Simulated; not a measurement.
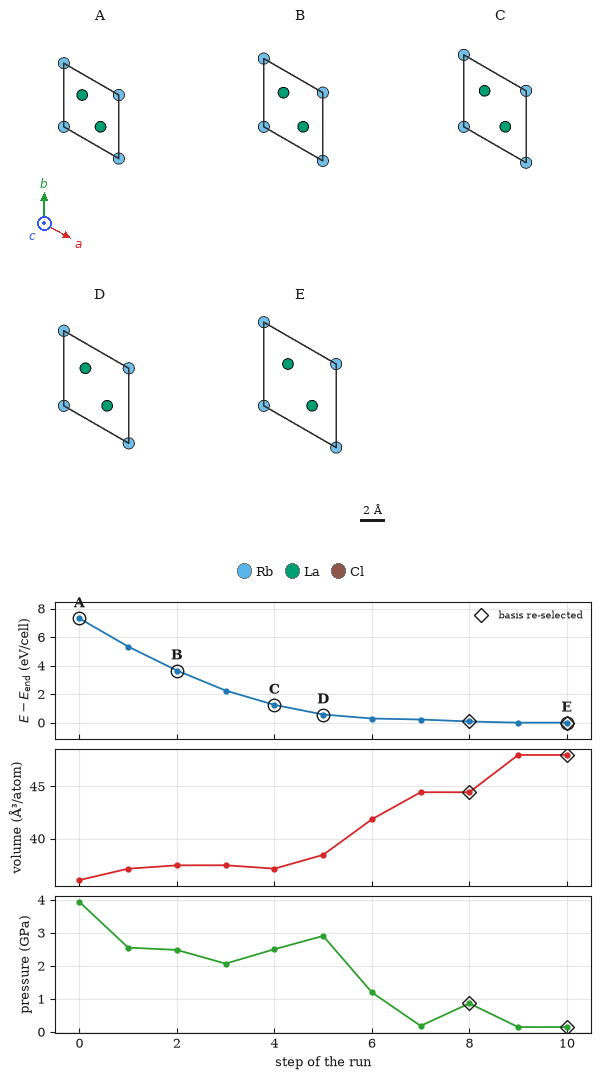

Frames of a relaxation of solid RbLa2Cl2 (a generated structure, set up in P6/mmm) (coarse preliminary run), marked on the history of the run. The picture is a ball-and-stick view of the cell of the calculation, seen along the c axis.

Method: DFT PBE, scalar-relativistic, plane waves, PAW.

The input:
```yaml
crystal:
  lattice:
    - [5.36391407, 0.0, 0.0]
    - [-2.68195704, 4.64528585, 0.0]
    - [0.0, 0.0, 7.2268413]
  atoms:
    - { symbol: Rb, position: [0.0, 0.0, 0.5] }
    - { symbol: La, position: [0.33333333, 0.66666667, 0.5] }
    - { symbol: La, position: [0.66666667, 0.33333333, 0.5] }
    - { symbol: Cl, position: [0.33333333, 0.66666667, 0.0] }
    - { symbol: Cl, position: [0.66666667, 0.33333333, 0.0] }
basis:
  ecutwfc: 420
kpoints:
  mp_grid: { grid: [6, 6, 4] }
hamiltonian:
  xc: pbe
scf:
  occupations: { method: gaussian, width: 0.1 }
  lower_state_search: "off"
output:
  forces: true
  stress: true
  eigenvalues: true
relax:
  adjacent_minimum: "off"
  f_tol: 0.04
  max_steps: 70
  cell: { stress_tol: 0.4 }
```

Launched with:
```bash
dft run input.yaml --threads 1 --pin off --max-ram 2560MiB --backend cpu --events-out ev --progress --plain --runs-dir out
```

### What happens along the run?

No atom moves by more than 0.005 Å relative to the cell. The drawn cell changes as follows: a = b 5.364 → 7.052 Å (+31.5 %), c 7.227 → 5.575 Å (−22.9 %); the volume changes by +33.3 %. Near-neighbour distances that change, for instance: Rb1–La2 3.097 → 4.071 Å, La2–La3 3.097 → 4.071 Å, La2–Cl4 3.613 → 2.788 Å. The space group stays P6/mmm (No. 191). After 8 accepted moves (10 points after the start) the energy has fallen by 7.315 eV per cell of the calculation. All forces vanish by symmetry, so only the cell relaxes. The pressure goes from 3.94 to 0.15 GPa. The SCF was repeated twice at an unchanged geometry on a basis and grid sized afresh for the cell, which shifted the energy by 0.138 eV per cell of the calculation at most. Energy changes below include the shifts from bases selected anew. From step 0 to 2: volume +3.9 %, energy −3.655 eV per cell of the calculation. From step 2 to 4: volume −0.9 %, energy −2.409 eV per cell of the calculation. From step 4 to 5: volume +3.6 %, energy −0.677 eV per cell of the calculation. From step 5 to 10: volume +25.0 %, energy −0.574 eV per cell of the calculation.

```
step  E − E(0), meV/atom  pressure, GPa  volume, Å³/atom                      note
   0                0.00           3.94           36.014                          
   1             -395.26           2.55           37.107                          
   2             -731.03           2.48           37.430                          
   3            -1012.31           2.07           37.439                          
   4            -1212.92           2.50           37.112                          
   5            -1348.24           2.91           38.435                          
   6            -1404.51           1.20           41.849                          
   7            -1418.62           0.18           44.448                          
   8            -1446.15           0.86           44.448  same geometry, new basis
   9            -1462.89           0.15           48.024                          
  10            -1462.95           0.15           48.024  same geometry, new basis
```

Cost: the PBE cell relaxation behind this (5 atoms in its input) took 92 s (wall time) on one thread of Arm Neoverse V2, with a peak memory of 0.5 GiB. The host was shared with other jobs. The program was a development build.
